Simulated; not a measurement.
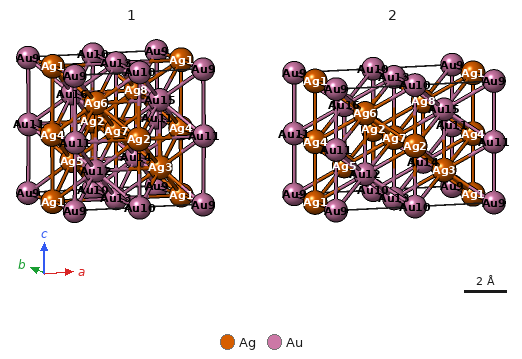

Two geometries of a crystal of AgAu (a generated structure, set up in P1) (coarse preliminary run), drawn at one scale. One is the start of a relaxation, the other its converged end. Style: ball-and-stick. Shown: the cell of the calculation, slightly off an axis.

Method: DFT PBE, scalar-relativistic, plane waves, PAW. Set-up: plane-wave cutoff 420 eV; k-point mesh 2 × 2 × 2; occupations gaussian; smearing width 0.1 eV; mesh shifted by (0.5, 0.5, 0.5); no spin polarisation; cell and atoms relaxed; force threshold 0.04 eV/Å; at most 50 steps.

Q: Which of the two is the end point?

A: Structure 2 is the relaxed one. Case: elements placed on the bcc lattice at random. The largest move relative to the cell is that of Au14, 0.067 Å along [0 −2 −1]. Largest moves by element: Au 0.067 Å, Ag 0.055 Å. Cell: a 6.592 → 8.098 Å (+22.9 %), b = c 6.592 → 5.917 Å (−10.2 %). Volume −1.0 %. Some distances before and after: Ag1–Au13 3.257 → 4.049 Å, Ag6–Au15 3.270 → 4.049 Å, Ag5–Au14 3.283 → 4.049 Å, Ag5–Au14 (another image) 3.310 → 4.049 Å. The space group (tolerance 0.01 Å) goes from P1 (No. 1) to P4_222 (No. 93). Over 9 accepted moves (11 points after the start) the energy falls by 162 meV per atom. The largest force component goes from 0.34 to 0.0037 eV/Å. The pressure goes from 1.06 to −0.07 GPa. At 2 points the geometry stayed and the basis and grid were re-selected for the new cell (energy shift of 8.7 meV per atom at most each time).

Limits of the set-up: the k-point mesh is coarse for a cell with partly filled bands.

Time and hardware: the PBE cell relaxation behind this (16 atoms in its input) took 30 s of wall time on 4 threads of AMD EPYC 9R45 (Zen 5), with a peak memory of 1.3 GiB. The command was `dft run input.yaml --threads 4 --pin off --max-ram 9216MiB --backend cpu --events-out ev --progress --plain --runs-dir out`. The host was shared, so the time is rough. The program was a development build.
